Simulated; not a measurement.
# Nudged elastic band, with input and output: SnH₅OF (part 2 of 2)

The same run, continued: SnH₅OF; RKS B3LYP-D4/def2-SVP. It belongs to a series of runs on one base structure; here: band between the two ends.

Geometry of the input (Å):
```
Sn -0.1005  0.0858  -0.1046
O  0.0529  -0.1193  1.9223
H  -0.7834  -0.0330  2.4004
H  1.5094  0.2867  -0.6196
H  -1.0365  1.5207  -0.3020
H  -0.9242  -1.2777  -0.7316
F  1.3509  -2.1335  1.3278
H  0.8960  -1.4543  1.8316
```

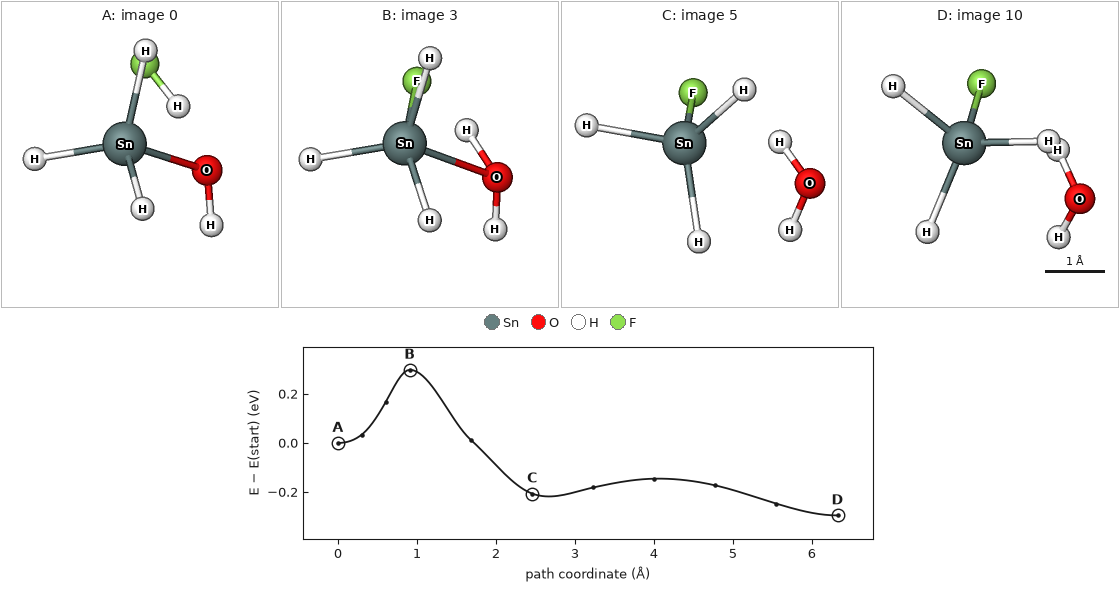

Images of the last band (counted from 0; ball-and-stick, seen at a tilt) above the energy along the path; the line is a cubic interpolation that uses the forces. The highest image is number 3, 0.298 eV above the start and 0.593 eV above the end (the climbing image); the end lies 0.295 eV below the start. A further maximum stands at image 7, −0.146 eV from the start, so the path isn't one elementary step. The path is 6.33 Å long. The band converged in 28 iterations.

```
Total energy: -10674.71942807 eV, -392.2887033970 hartree
Atom 0 at     0.063183    -0.139415    -0.115961 Å, force     0.000066    -0.000060     0.000069 eV/Å
Atom 1 at     0.132000    -0.084195     2.074997 Å, force    -0.000090    -0.000289     0.000113 eV/Å
Atom 2 at    -0.711311    -0.120793     2.547925 Å, force    -0.000049     0.000217    -0.000051 eV/Å
Atom 3 at     1.606149     0.257323    -0.728300 Å, force     0.000007     0.000029    -0.000047 eV/Å
Atom 4 at    -0.924087     1.294312    -0.114537 Å, force     0.000001     0.000007    -0.000007 eV/Å
Atom 5 at    -0.872239    -1.373889    -0.850372 Å, force    -0.000025    -0.000034    -0.000020 eV/Å
Atom 6 at     1.042588    -1.850531     1.031357 Å, force    -0.000102     0.000149    -0.000035 eV/Å
Atom 7 at     0.628317    -1.107410     1.879191 Å, force     0.000193    -0.000018    -0.000023 eV/Å
Dipole moment:    -0.427144     0.238655     0.015766 e Å
this run last wrote the band of iteration 28 to [file]
```

### The last band as extended XYZ (Å, eV, eV/Å)
```
8
Properties=species:S:1:pos:R:3:forces:R:3 image=0 energy=-10675.01726
Sn   -0.1005    0.0858   -0.1046   -0.0194   0.0019   0.0171
O     0.0529   -0.1193    1.9223    0.0022   0.0286  -0.0035
H    -0.7834   -0.0330    2.4004    0.0181  -0.0093  -0.0115
H     1.5094    0.2867   -0.6196    0.0053   0.0081   0.0024
H    -1.0365    1.5207   -0.3020    0.0034  -0.0126  -0.0022
H    -0.9242   -1.2777   -0.7316    0.0034   0.0013  -0.0015
F     1.3509   -2.1335    1.3278    0.0004   0.0042   0.0110
H     0.8960   -1.4543    1.8316   -0.0134  -0.0222  -0.0118
8
Properties=species:S:1:pos:R:3:forces:R:3 image=1 energy=-10674.98294
Sn   -0.0486    0.0248   -0.0836   -0.0495   0.0724   0.0025
O     0.0834   -0.0784    1.9718   -0.0150  -0.0091  -0.0450
H    -0.7579   -0.0312    2.4463   -0.0158   0.0484  -0.0493
H     1.5460    0.2870   -0.6281   -0.0282   0.0154   0.0445
H    -1.0254    1.4335   -0.2427   -0.0422   0.0707  -0.0685
H    -0.8553   -1.3346   -0.7439   -0.0076   0.0238   0.0545
F     1.2099   -2.0430    1.2028    0.0861  -0.1100   0.0696
H     0.8126   -1.3829    1.8017    0.0723  -0.1116  -0.0083
8
Properties=species:S:1:pos:R:3:forces:R:3 image=2 energy=-10674.84954
Sn    0.0061   -0.0559   -0.0866   -0.1103   0.1599   0.0564
O     0.1036   -0.0674    2.0209   -0.0501   0.0373  -0.1063
H    -0.7356   -0.0783    2.5021   -0.0417   0.0969  -0.0887
H     1.5770    0.2622   -0.6810   -0.0534  -0.0090   0.0871
H    -0.9737    1.3585   -0.1672   -0.0828   0.1314  -0.1067
H    -0.8536   -1.3593   -0.8009    0.0247   0.0317   0.1015
F     1.1097   -1.9248    1.1259    0.1181  -0.1517   0.1872
H     0.7311   -1.2596    1.8111    0.1955  -0.2966  -0.1305
8
Properties=species:S:1:pos:R:3:forces:R:3 image=3 energy=-10674.71919
Sn    0.0632   -0.1394   -0.1160    0.0001  -0.0001   0.0001
O     0.1320   -0.0842    2.0750   -0.0001  -0.0003   0.0001
H    -0.7113   -0.1208    2.5479    0.0000   0.0002  -0.0001
H     1.6061    0.2573   -0.7283    0.0000   0.0000   0.0000
H    -0.9241    1.2943   -0.1145    0.0000   0.0000   0.0000
H    -0.8722   -1.3739   -0.8504    0.0000   0.0000   0.0000
F     1.0426   -1.8505    1.0314   -0.0001   0.0001   0.0000
H     0.6283   -1.1074    1.8792    0.0002   0.0000   0.0000
8
Properties=species:S:1:pos:R:3:forces:R:3 image=4 energy=-10675.00500
Sn    0.1205   -0.2921   -0.2587    0.0153  -0.0569  -0.0607
O     0.2208    0.0206    2.2890    0.0441   0.0427   0.0945
H    -0.6647   -0.0716    2.6685    0.0230   0.0233   0.0527
H     1.6245    0.2867   -0.8303    0.0076   0.0098  -0.0455
H    -0.9372    1.0405    0.0601   -0.0036  -0.1044   0.0730
H    -0.7917   -1.3733   -1.2352    0.0294   0.0057  -0.1690
F     0.8295   -1.8355    0.8594   -0.0906   0.0021  -0.0667
H     0.5629   -0.8999    2.1715   -0.0252   0.0777   0.1216
8
Properties=species:S:1:pos:R:3:forces:R:3 image=5 energy=-10675.22333
Sn    0.0818   -0.3642   -0.3683    0.0049  -0.0367  -0.0533
O     0.3993    0.1122    2.4310    0.0235   0.0069   0.0588
H    -0.5188    0.0907    2.7377    0.0500   0.0628   0.0410
H     1.6017    0.3368   -0.7110   -0.0077   0.0087   0.0217
H    -1.1210    0.7409    0.1509   -0.0396  -0.0897   0.0411
H    -0.5813   -1.3283   -1.6280    0.0557   0.0201  -0.1173
F     0.5062   -1.8818    0.8526   -0.1103  -0.0088  -0.0083
H     0.5966   -0.8309    2.2594    0.0236   0.0368   0.0163
8
Properties=species:S:1:pos:R:3:forces:R:3 image=6 energy=-10675.19872
Sn    0.1427   -0.3497   -0.5670    0.0059  -0.0109  -0.0128
O     0.2341    0.0794    2.7669   -0.0017  -0.0417  -0.0123
H    -0.6577   -0.1356    3.0739    0.0162   0.0604   0.0026
H     1.6671    0.2614   -1.0471    0.0004   0.0192   0.0387
H    -0.9177    0.8035    0.1062   -0.0324  -0.0233   0.0031
H    -0.6087   -1.3257   -1.7625    0.0134   0.0110  -0.0163
F     0.5862   -1.7040    0.8043   -0.0352  -0.0191   0.0105
H     0.5186   -0.7539    2.3496    0.0335   0.0044  -0.0134
8
Properties=species:S:1:pos:R:3:forces:R:3 image=7 energy=-10675.16281
Sn    0.2157   -0.3014   -0.6125    0.0004   0.0010  -0.0007
O    -0.0118    0.0151    2.8296    0.0023   0.0021   0.0004
H    -0.8038   -0.4218    3.1695    0.0011   0.0015  -0.0004
H     1.6678    0.1635   -1.3934   -0.0001   0.0013   0.0022
H    -0.6257    0.9771    0.1358   -0.0022  -0.0025   0.0000
H    -0.7779   -1.3207   -1.5687    0.0012   0.0003  -0.0018
F     0.8447   -1.5347    0.7994   -0.0027  -0.0023   0.0006
H     0.4555   -0.7017    2.3645    0.0000  -0.0013  -0.0003
8
Properties=species:S:1:pos:R:3:forces:R:3 image=8 energy=-10675.19021
Sn    0.2731   -0.2367   -0.5765    0.0054   0.0045   0.0031
O    -0.2744   -0.0955    2.7200   -0.0259  -0.0177  -0.0112
H    -0.8869   -0.7026    3.1549   -0.0120  -0.0186   0.0007
H     1.5943    0.0592   -1.6296   -0.0077  -0.0131  -0.0243
H    -0.3499    1.1718    0.1494    0.0268   0.0176  -0.0013
H    -0.9095   -1.2787   -1.2488   -0.0122  -0.0003   0.0333
F     1.1185   -1.3564    0.8193    0.0279   0.0181   0.0045
H     0.3993   -0.6858    2.3356   -0.0024   0.0094  -0.0049
8
Properties=species:S:1:pos:R:3:forces:R:3 image=9 energy=-10675.26465
Sn    0.3048   -0.1730   -0.4803    0.0026   0.0038   0.0112
O    -0.4509   -0.2417    2.5412   -0.0215  -0.0191  -0.0230
H    -0.9808   -0.9317    2.9614   -0.0146  -0.0227  -0.0245
H     1.4510   -0.0624   -1.7576   -0.0186  -0.0198  -0.0175
H    -0.1114    1.3540    0.1498    0.0308   0.0224  -0.0035
H    -0.9982   -1.2152   -0.8630   -0.0108   0.0037   0.0519
F     1.3698   -1.1599    0.8689    0.0340   0.0273   0.0098
H     0.3803   -0.6946    2.3040   -0.0019   0.0045  -0.0043
8
Properties=species:S:1:pos:R:3:forces:R:3 image=10 energy=-10675.31248
Sn    0.3154   -0.1152   -0.3610   -0.0094   0.0067  -0.0062
O    -0.5261   -0.3566    2.4149   -0.0024  -0.0047  -0.0020
H    -1.0523   -1.1545    2.5639    0.0084   0.0069  -0.0026
H     1.2829   -0.2239   -1.7836    0.0009  -0.0018   0.0023
H     0.0767    1.5049    0.1193    0.0005  -0.0042   0.0005
H    -1.0635   -1.1207   -0.4926    0.0024   0.0015   0.0005
F     1.5452   -0.9659    0.9448    0.0040  -0.0019   0.0026
H     0.3862   -0.6929    2.3186   -0.0043  -0.0025   0.0049
```

### Results in brief

| quantity | value |
| --- | --- |
| outcome | converged |
| highest image above the start | 0.298 eV |
| highest image above the end | 0.593 eV |
| wall time | 6.5 min (CPU time 12 min) |
| peak memory | 0.17 GiB |

Whether the highest image is a saddle point, and of what order, was not checked.

Hardware used: 2 threads of Arm Neoverse V2. The host was shared with other jobs. The program was a development build.
